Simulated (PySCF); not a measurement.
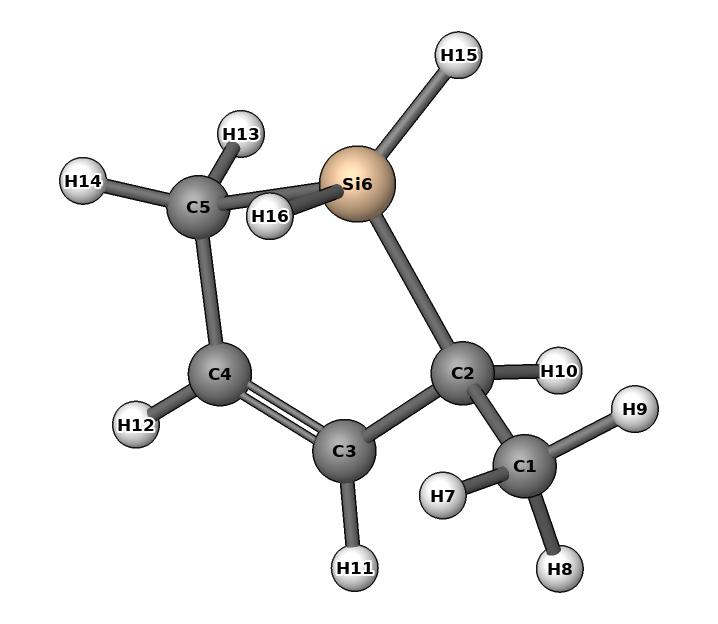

The questions are on isotropic NMR shieldings of the H atoms. Geometry: a frame of a GFN2-xTB molecular-dynamics simulation, not a minimum. Method: GIAO PBE0/pcSseg-1 NMR shielding, non-relativistic, gas phase (PySCF 2.14.0).

List the isotropic NMR shieldings of the H atoms.

| atom | σ (ppm) |
| --- | --- |
| H7 | 30.68 |
| H8 | 27.75 |
| H9 | 28.95 |
| H10 | 28.35 |
| H11 | 26.02 |
| H12 | 26.53 |
| H13 | 29.67 |
| H14 | 30.95 |
| H15 | 27.42 |
| H16 | 27.66 |

Time and hardware: the PBE0/pcSseg-1 NMR shielding run behind this (16 atoms in its input) took 75 s of wall time on one thread (processor not recorded).
